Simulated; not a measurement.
Geometry relaxation of BN2H6Cl

- system: BN2H6Cl
- method: RKS PBE/6-31G*

The input holds or restrains some coordinates. It belongs to a series of runs on one base structure; here: pulled along the bonds that form and break, towards end B.

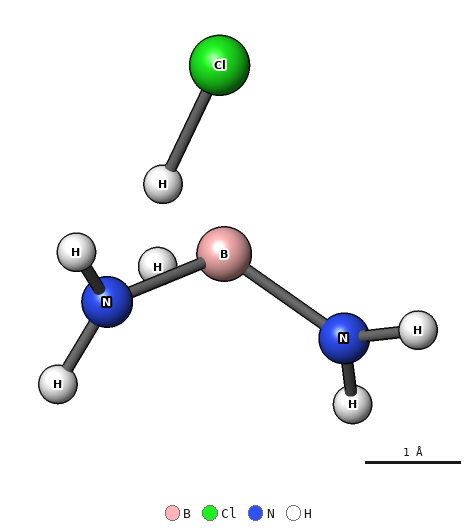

*The starting structure (ball-and-stick view, seen at a tilt).*

Bond lengths as drawn: B–N 1.55 Å, Cl–H 1.52 Å and H–N 1.06 Å.

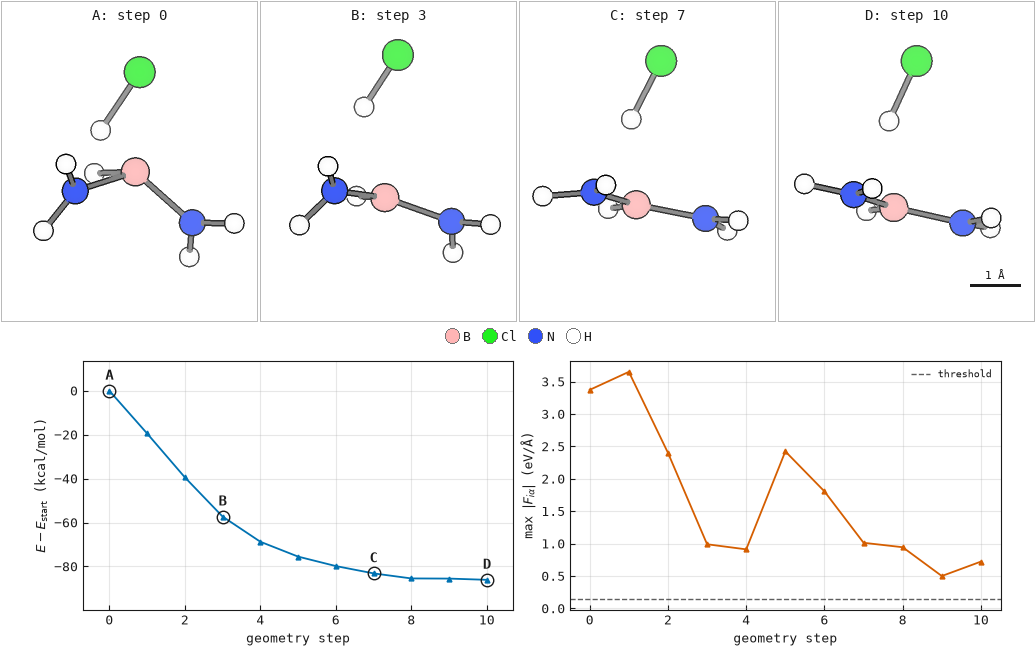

*Frames of the restrained relaxation (ball-and-stick view, seen at a tilt) above the curves, on which the letters mark them (the first geometry is step 0 here and step 1 in the log).*

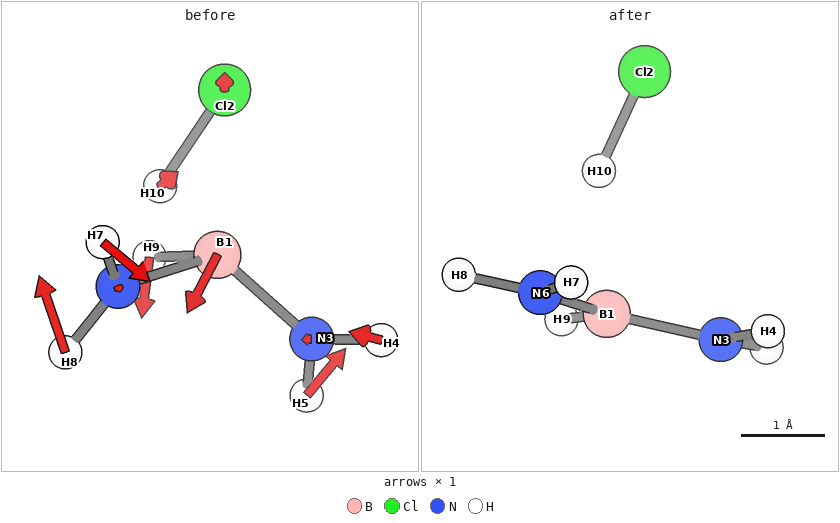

*Before (left) and after (right) the restrained relaxation, at one scale (ball-and-stick view, seen at a tilt). The red arrows give the displacements, at true length.*

The atom that moves furthest after the best rigid fit is H8 (1.01 Å). Largest moves by element: H 1.01 Å, B 0.85 Å, Cl 0.27 Å, N 0.13 Å. Among the contacts that change: B1–H9 1.490 → 1.204 Å, Cl2–H10 1.516 → 1.340 Å, B1–N3 1.550 → 1.418 Å, N6–H8 1.060 → 1.015 Å. Among the angles that change: N6–B1–H9 92.8° → 117.8°, N3–B1–H9 105.4° → 117.6°, H4–N3–H5 120.0° → 112.9°. After 10 geometry steps the energy has fallen by 86.1 kcal/mol. Largest force component: 3.4 eV/Å at the start, 0.72 eV/Å at the end. (Atoms are counted from 1 in the order of the input.)

The input and output of the run follow.

### The input
```yaml
crystal:
  periodic: [false, false, false]
  atoms:
    - { symbol: B, position_ang: [0.0, 0.0, 0.0] }
    - { symbol: Cl, position_ang: [0.0, 0.0, 2.21] }
    - { symbol: "N", position_ang: [1.3423, 0.0, -0.775] }
    - { symbol: H, position_ang: [1.8089, -0.9179, -1.0268] }
    - { symbol: H, position_ang: [1.7937, 0.9179, -1.0532] }
    - { symbol: "N", position_ang: [-1.3423, 0.0, -0.775] }
    - { symbol: H, position_ang: [-2.0112, -0.8164, -0.6764] }
    - { symbol: H, position_ang: [-1.5914, 0.8164, -1.4036] }
    - { symbol: H, position_ang: [-0.1864, 1.4017, 0.4698] }
    - { symbol: H, position_ang: [-0.166, 1.2482, 1.3665] }
basis:
  gaussian: { orbitals: "6-31G*" }
hamiltonian:
  xc: pbe
relax:
  f_tol: 0.15
  max_steps: 25
  restrain:
    - { distance: [0, 8], at: 1.19, k: 30.0 }
    - { distance: [9, 1], at: 1.37, k: 30.0 }
    - { distance: [0, 1], at: 3.06, k: 30.0 }
    - { distance: [9, 8], at: 1.86, k: 30.0 }
```

Run as:
```bash
dft run input.yaml --threads 1 --pin off --max-ram 2048MiB --backend cpu --events-out ev --progress --plain --runs-dir out
```

### The program's output
```
The last accepted step is kept in [file] (removed where the run ends without a failure and the disk answers)
Engine: dft, aarch64-unknown-linux-gnu
Functional definition: PBE
  parameter kappa = 0.804
  parameter beta = 0.06672455060314922
  exchange = pbe_x(kappa = kappa, mu = beta*pi^2/3)
  correlation = pbe_c(beta = beta)
1004 factors; their error is unknown
mean field evaluation 1: about -16252.4150 eV, gradient 7.7e1 eV
mean field evaluation 2: about -16169.5752 eV, gradient 1.7e2 eV
mean field evaluation 4: about -16263.8658 eV, gradient 1.2e1 eV
mean field evaluation 8: about -16264.1835 eV, gradient 1.3e-1 eV
mean field evaluation 16: about -16264.1342 eV, gradient 6.2e-4 eV
mean field -16264.13418224 eV, -597.6959069711 hartree, gradient 6.4e-5 eV, S^2 0.000000; 0 other end points of the search recorded, 0 dependent functions left out
the calculation of the forces begins
reference -16264.13420961 eV, -597.6959079770 hartree; 21, 21 occupied and 55, 55 virtual orbitals, 1004 factors
relax step   1: F+E_penalty+E_count = -16264.13418224 eV  Δ(F+E_penalty+E_count) = +0.000e0 eV  max|allowed force component| = 3.373e0 eV/Å  E_restraint = 26.04415817 eV  max|allowed force component, restraints' pulls added| = 3.216e1 eV/Å  Δτ_max = 0.0000 Å  (28 SCF iters, accepted)
  distance B 0 - H 8 = 1.4900 Å
  distance H 9 - Cl 1 = 1.5156 Å
  distance B 0 - Cl 1 = 2.2100 Å
  distance H 9 - H 8 = 0.9100 Å
these checks for a lower state are left out or cut short: starts, cluster_reference, orbital_swaps, neighbouring_geometries, increment
1004 factors; their error is unknown
mean field -16264.97673845 eV, -597.7268703408 hartree, gradient 1.5e-5 eV, S^2 0.000000; 0 other end points of the search recorded, 0 dependent functions left out
[... from here on the field's lines of each further geometry are left out, up to the last ...]
relax step   2: F+E_penalty+E_count = -16264.97673845 eV  Δ(F+E_penalty+E_count) = -8.426e-1 eV  max|allowed force component| = 3.651e0 eV/Å  E_restraint = 10.22875325 eV  max|allowed force component, restraints' pulls added| = 1.923e1 eV/Å  Δτ_max = 0.1960 Å  (34 SCF iters, accepted)
relax step   3: F+E_penalty+E_count = -16265.84335996 eV  Δ(F+E_penalty+E_count) = -8.666e-1 eV  max|allowed force component| = 2.401e0 eV/Å  E_restraint = 1.82463575 eV  max|allowed force component, restraints' pulls added| = 8.296e0 eV/Å  Δτ_max = 0.1949 Å  (34 SCF iters, accepted)
relax step   4: F+E_penalty+E_count = -16266.61778631 eV  Δ(F+E_penalty+E_count) = -7.744e-1 eV  max|allowed force component| = 9.905e-1 eV/Å  E_restraint = 0.02284219 eV  max|allowed force component, restraints' pulls added| = 8.047e-1 eV/Å  Δτ_max = 0.1944 Å  (34 SCF iters, accepted)
relax step   5: F+E_penalty+E_count = -16267.11475722 eV  Δ(F+E_penalty+E_count) = -4.970e-1 eV  max|allowed force component| = 9.120e-1 eV/Å  E_restraint = 0.03171892 eV  max|allowed force component, restraints' pulls added| = 9.120e-1 eV/Å  Δτ_max = 0.1947 Å  (27 SCF iters, accepted)
relax step   6: F+E_penalty+E_count = -16267.40816364 eV  Δ(F+E_penalty+E_count) = -2.934e-1 eV  max|allowed force component| = 2.424e0 eV/Å  E_restraint = 0.02394591 eV  max|allowed force component, restraints' pulls added| = 2.424e0 eV/Å  Δτ_max = 0.1924 Å  (27 SCF iters, accepted)
relax step   7: F+E_penalty+E_count = -16267.59498417 eV  Δ(F+E_penalty+E_count) = -1.868e-1 eV  max|allowed force component| = 1.806e0 eV/Å  E_restraint = 0.02991706 eV  max|allowed force component, restraints' pulls added| = 1.806e0 eV/Å  Δτ_max = 0.2000 Å  (26 SCF iters, accepted)
relax step   8: F+E_penalty+E_count = -16267.73956322 eV  Δ(F+E_penalty+E_count) = -1.446e-1 eV  max|allowed force component| = 1.013e0 eV/Å  E_restraint = 0.02252692 eV  max|allowed force component, restraints' pulls added| = 1.013e0 eV/Å  Δτ_max = 0.1948 Å  (26 SCF iters, accepted)
relax step   9: F+E_penalty+E_count = -16267.83926283 eV  Δ(F+E_penalty+E_count) = -9.970e-2 eV  max|allowed force component| = 9.448e-1 eV/Å  E_restraint = 0.02466190 eV  max|allowed force component, restraints' pulls added| = 5.292e-1 eV/Å  Δτ_max = 0.2000 Å  (26 SCF iters, accepted)
relax step  10: F+E_penalty+E_count = -16267.84221154 eV  Δ(F+E_penalty+E_count) = -2.949e-3 eV  max|allowed force component| = 5.004e-1 eV/Å  E_restraint = 0.02568399 eV  max|allowed force component, restraints' pulls added| = 6.659e-1 eV/Å  Δτ_max = 0.1637 Å  (27 SCF iters, accepted)
the calculation of the forces begins
reference -16267.86680478 eV, -597.8330783195 hartree; 21, 21 occupied and 55, 55 virtual orbitals, 1004 factors
relax step  11: F+E_penalty+E_count = -16267.86677677 eV  Δ(F+E_penalty+E_count) = -2.457e-2 eV  max|allowed force component| = 7.231e-1 eV/Å  E_restraint = 0.02378511 eV  max|allowed force component, restraints' pulls added| = 5.299e-2 eV/Å  Δτ_max = 0.0801 Å  (29 SCF iters, accepted)
  distance B 0 - H 8 = 1.2037 Å
  distance H 9 - Cl 1 = 1.3395 Å
  distance B 0 - Cl 1 = 3.0810 Å
  distance H 9 - H 8 = 1.8545 Å
1004 factors; their error is unknown
mean field evaluation 96: about -16194.0079 eV, gradient 1.4e2 eV
mean field -16267.86677677 eV, -597.8330772901 hartree, gradient 1.1e-5 eV, S^2 0.000000; 1 other end points of the search recorded, 0 dependent functions left out
the calculation of the forces begins
reference -16267.86680478 eV, -597.8330783195 hartree; 21, 21 occupied and 55, 55 virtual orbitals, 1004 factors
Total energy: -16267.86680478 eV, -597.8330783195 hartree
Atom 0 at    -0.030911     0.645405    -0.553706 Å, force    -0.002581    -0.234114    -0.723144 eV/Å
Atom 1 at    -0.004387     0.124770     2.482855 Å, force    -0.065347     0.441897    -0.094659 eV/Å
Atom 2 at     1.226182     0.027534    -0.776517 Å, force     0.022178     0.002784     0.024199 eV/Å
Atom 3 at     1.337625    -0.961612    -0.987429 Å, force     0.007057    -0.006882    -0.008908 eV/Å
Atom 4 at     2.093815     0.471187    -0.490598 Å, force    -0.014665    -0.012245    -0.001546 eV/Å
Atom 5 at    -1.282042     0.034732    -0.825570 Å, force     0.020603    -0.002635     0.028352 eV/Å
Atom 6 at    -1.391689    -0.946659    -1.069985 Å, force    -0.013831    -0.003465    -0.015250 eV/Å
Atom 7 at    -2.164566     0.506699    -0.658475 Å, force     0.001225     0.003110     0.017939 eV/Å
Atom 8 at    -0.032447     1.800352    -0.214715 Å, force    -0.021648     0.295129     0.233644 eV/Å
Atom 9 at    -0.103980     0.947493     1.430440 Å, force     0.067009    -0.483578     0.539372 eV/Å
Dipole moment:    -0.029403    -0.159624    -0.401041 e Å
```

### Trajectory as extended XYZ (Å, eV, eV/Å), 11 frames, from step=1 to step=11
```
10
Properties=species:S:1:pos:R:3:forces:R:3 step=1 energy=-16264.13418
B     0.0000    0.0000    0.0000   -0.2264   3.0510  -3.3730
Cl    0.0000    0.0000    2.2100    0.0313  -2.4965   1.2808
N     1.3423    0.0000   -0.7750   -1.2933  -0.3370   1.3655
H     1.8089   -0.9179   -1.0268   -0.5203   1.7118   0.2477
H     1.7937    0.9179   -1.0532   -0.3870  -1.7411   0.6905
N    -1.3423    0.0000   -0.7750    0.7230  -1.6423   1.5638
H    -2.0112   -0.8164   -0.6764    0.6834   1.6379  -0.3638
H    -1.5914    0.8164   -1.4036    0.3933  -1.5763   1.0634
H    -0.1864    1.4017    0.4698    0.3985   0.8999  -1.2328
H    -0.1660    1.2482    1.3665    0.1975   0.4926  -1.2420
10
Properties=species:S:1:pos:R:3:forces:R:3 step=2 energy=-16264.97674
B    -0.0082    0.0831   -0.1468    0.0993   3.6509  -2.4693
Cl   -0.0033   -0.0039    2.3794   -0.2272   0.2800  -0.0975
N     1.3438    0.0017   -0.7751   -1.1383  -0.7429   1.0241
H     1.8038   -0.9049   -1.0241   -0.3568   1.2447  -0.0452
H     1.7949    0.9033   -1.0480   -0.0826  -1.2481   0.6819
N    -1.3492   -0.0075   -0.7786    0.1120  -1.7237   0.7757
H    -2.0078   -0.8069   -0.6771    0.4542   0.9340  -0.5445
H    -1.5930    0.8008   -1.3967   -0.0185  -1.1220   0.9333
H    -0.1776    1.3863    0.2746    0.8309  -0.2122   0.0619
H    -0.1560    1.1980    1.5286    0.3270  -1.0607  -0.3206
10
Properties=species:S:1:pos:R:3:forces:R:3 step=3 energy=-16265.84336
B    -0.0130    0.1924   -0.3080    0.2340   2.4010  -1.3521
Cl   -0.0088    0.0177    2.5106   -0.2216   1.0074  -0.3780
N     1.3391   -0.0054   -0.7697   -0.4837  -0.6087   0.4882
H     1.7970   -0.8944   -1.0275   -0.2392   0.6827  -0.2390
H     1.7976    0.8838   -1.0355    0.1777  -0.9380   0.6132
N    -1.3557   -0.0263   -0.7851   -0.2321  -1.1400   0.0999
H    -2.0028   -0.8068   -0.6859    0.1350   0.0811  -0.6052
H    -1.6027    0.7842   -1.3819   -0.5058  -0.7690   0.7560
H    -0.1540    1.3579    0.1114    0.8854   0.5678   0.1301
H    -0.1488    1.1469    1.7079    0.2503  -1.2843   0.4869
10
Properties=species:S:1:pos:R:3:forces:R:3 step=4 energy=-16266.61779
B    -0.0165    0.3287   -0.4465   -0.0952   0.0133  -0.7159
Cl   -0.0179    0.0316    2.5956   -0.1251   0.5609  -0.0788
N     1.3340   -0.0223   -0.7565   -0.4989   0.0323   0.2428
H     1.7563   -0.9006   -1.0596   -0.2108   0.1645  -0.2269
H     1.8513    0.8342   -0.9783    0.4176  -0.5814   0.4214
N    -1.3658   -0.0618   -0.7987    0.7366   0.3415   0.0850
H    -1.9680   -0.8685   -0.7279    0.1452  -0.3042  -0.4274
H    -1.6960    0.7562   -1.3275   -0.8047  -0.5335   0.5290
H    -0.0709    1.4390    0.0056    0.3136   0.9905  -0.1178
H    -0.1588    1.1135    1.8302    0.1217  -0.6840   0.2887
10
Properties=species:S:1:pos:R:3:forces:R:3 step=5 energy=-16267.11476
B    -0.0203    0.4123   -0.4709   -0.1154  -0.4420  -0.9091
Cl   -0.0370    0.0409    2.5878   -0.1078   0.7219  -0.2378
N     1.3115   -0.0293   -0.7379   -0.1832   0.5462   0.1909
H     1.6689   -0.9161   -1.0936   -0.2092   0.1472  -0.0580
H     1.9454    0.7771   -0.8445    0.0652  -0.8123   0.3034
N    -1.3520   -0.0655   -0.7837    0.3220   0.8549   0.0393
H    -1.8591   -0.9529   -0.7868    0.4892   0.2201  -0.3216
H    -1.8388    0.7525   -1.1951   -0.3971  -0.9120   0.6316
H    -0.0310    1.5580   -0.0758    0.0380   0.4851  -0.1300
H    -0.1401    1.0730    1.7368    0.0983  -0.8092   0.4912
10
Properties=species:S:1:pos:R:3:forces:R:3 step=6 energy=-16267.40816
B    -0.0338    0.4662   -0.5156    0.9558   0.3465  -0.3296
Cl   -0.0511    0.0548    2.5403   -0.0757   0.7262  -0.1915
N     1.2634   -0.0291   -0.7250    1.1848   0.4650  -0.0424
H     1.5759   -0.9247   -1.0993   -0.1894   0.0977   0.0176
H     1.9985    0.7057   -0.7282   -0.4129  -0.9465   0.1810
N    -1.3015   -0.0422   -0.7631   -2.4236   0.1527  -0.5822
H    -1.7031   -0.9905   -0.8590    0.5758   0.6937  -0.2034
H    -1.9510    0.7385   -1.0395    0.3300  -1.3422   0.6708
H    -0.0302    1.6073   -0.1309   -0.0132   0.6227  -0.0364
H    -0.1194    1.0638    1.6567    0.0685  -0.8158   0.5161
10
Properties=species:S:1:pos:R:3:forces:R:3 step=7 energy=-16267.59498
B    -0.0750    0.5174   -0.5275    0.5544   0.0103  -0.4783
Cl    0.1476    0.0697    2.5235   -0.1716   0.7244  -0.1979
N     1.2187   -0.0209   -0.6589    1.0620   0.4043  -0.0631
H     1.5137   -0.9379   -0.9909   -0.2165   0.0505   0.0131
H     2.0033    0.6495   -0.5848   -0.4544  -0.6845   0.1170
N    -1.3298   -0.0296   -0.8234   -1.8062   0.2352  -0.3997
H    -1.6605   -0.9915   -0.9992    0.5124   0.6142  -0.0603
H    -2.0466    0.7001   -1.0331    0.4102  -1.0386   0.4613
H    -0.0899    1.6664   -0.1644   -0.0389   0.4775   0.0087
H    -0.0340    1.0266    1.5950    0.1487  -0.7935   0.5991
10
Properties=species:S:1:pos:R:3:forces:R:3 step=8 energy=-16267.73956
B    -0.0561    0.5509   -0.5317   -0.1706  -0.5188  -0.8307
Cl    0.0849    0.1131    2.5168   -0.0896   0.6099  -0.1445
N     1.2340   -0.0142   -0.6960    0.6435   0.5102   0.0794
H     1.4847   -0.9457   -1.0232   -0.1724   0.0517   0.0545
H     2.0584    0.5841   -0.5129   -0.5788  -0.5835  -0.0776
N    -1.3335   -0.0248   -0.8127   -0.7949   0.5866  -0.0893
H    -1.5848   -0.9894   -1.0814    0.3336   0.6453   0.1058
H    -2.1344    0.6474   -0.8674    0.7837  -1.0135   0.1701
H    -0.0741    1.7056   -0.1925   -0.0263   0.3834   0.1699
H    -0.0315    1.0229    1.5373    0.0718  -0.6713   0.5624
10
Properties=species:S:1:pos:R:3:forces:R:3 step=9 energy=-16267.83926
B    -0.0456    0.6278   -0.5162   -0.0589  -0.5759  -0.9448
Cl    0.0614    0.1522    2.5285   -0.0884   0.4834  -0.0975
N     1.2013    0.0055   -0.7486    0.5292   0.1961   0.0921
H     1.3217   -0.9641   -1.0420    0.0138   0.1466   0.0802
H     2.0730    0.4808   -0.5045   -0.1953  -0.2864  -0.0684
N    -1.2828   -0.0044   -0.7977   -0.4810   0.2968   0.0373
H    -1.3913   -0.9665   -1.1263   -0.0014   0.2674   0.0685
H    -2.1501    0.5399   -0.7808    0.2284  -0.3859   0.0278
H    -0.0519    1.7781   -0.1804   -0.0392   0.3937   0.2760
H    -0.0880    1.0006    1.5043    0.0927  -0.5358   0.5286
10
Properties=species:S:1:pos:R:3:forces:R:3 step=10 energy=-16267.84221
B    -0.0316    0.6272   -0.5616   -0.0897   0.3115  -0.3667
Cl    0.0278    0.1467    2.4820   -0.0757   0.4556  -0.0712
N     1.2402    0.0345   -0.7627   -0.2025  -0.4882  -0.2563
H     1.3364   -0.9498   -1.0130    0.0491   0.0413   0.0427
H     2.1154    0.4344   -0.4433   -0.0662   0.1725   0.0159
N    -1.2970    0.0325   -0.8003    0.1660  -0.4519  -0.2604
H    -1.3975   -0.9214   -1.1458   -0.0278   0.0015   0.0748
H    -2.1947    0.4769   -0.6363    0.1401   0.1671   0.0118
H    -0.0499    1.7856   -0.2270    0.0221   0.2824   0.3089
H    -0.1015    0.9833    1.4444    0.0845  -0.4919   0.5004
10
Properties=species:S:1:pos:R:3:forces:R:3 step=11 energy=-16267.86678
B    -0.0309    0.6454   -0.5537   -0.0026  -0.2341  -0.7231
Cl   -0.0044    0.1248    2.4829   -0.0653   0.4419  -0.0947
N     1.2262    0.0275   -0.7765    0.0222   0.0028   0.0242
H     1.3376   -0.9616   -0.9874    0.0071  -0.0069  -0.0089
H     2.0938    0.4712   -0.4906   -0.0147  -0.0122  -0.0015
N    -1.2820    0.0347   -0.8256    0.0206  -0.0026   0.0284
H    -1.3917   -0.9467   -1.0700   -0.0138  -0.0035  -0.0152
H    -2.1646    0.5067   -0.6585    0.0012   0.0031   0.0179
H    -0.0324    1.8004   -0.2147   -0.0216   0.2951   0.2336
H    -0.1040    0.9475    1.4304    0.0670  -0.4836   0.5394
```

### Summary

- outcome: converged under the restraints of the input
- total energy: −16267.8668 eV
- mean-field energy: −16267.8668 eV
- largest force (length of the vector) at the end, held atoms and coordinates included: 0.760 eV/Å
- hardware: 1 thread of Arm Neoverse V2, 24 GiB of memory available, shared host
- wall time: 27 s
- peak memory: 0.12 GiB
